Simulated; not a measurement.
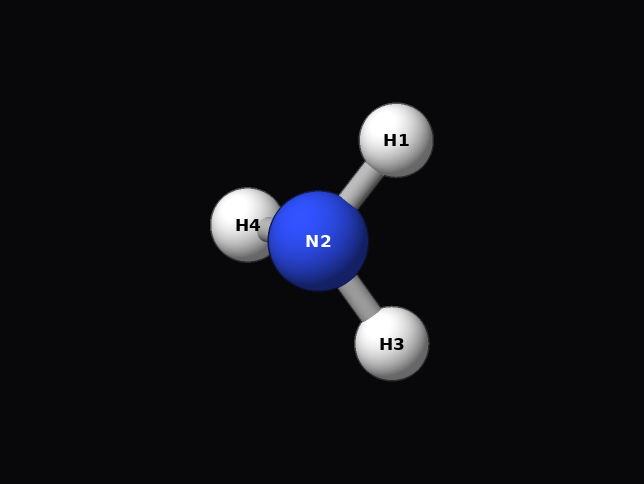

The questions are on Mulliken charges. Computed geometry: PBE0-D4/def2-TZVP optimisation. Properties computed with RKS PBE0-D4/def2-TZVP.

List the Mulliken charges.

```
atom  value (e)
  H1       0.23
  N2      −0.70
  H3       0.23
  H4       0.23
```

Mulliken values depend strongly on the basis set and can even reverse the polarity of a bond.

The PBE0-D4/def2-TZVP vibrational analysis behind this (4 atoms in its input) took 4.6 s (wall time) on 8 threads of Intel Xeon at 2.5 GHz. The host was shared, so the time is rough. The program was a development build.
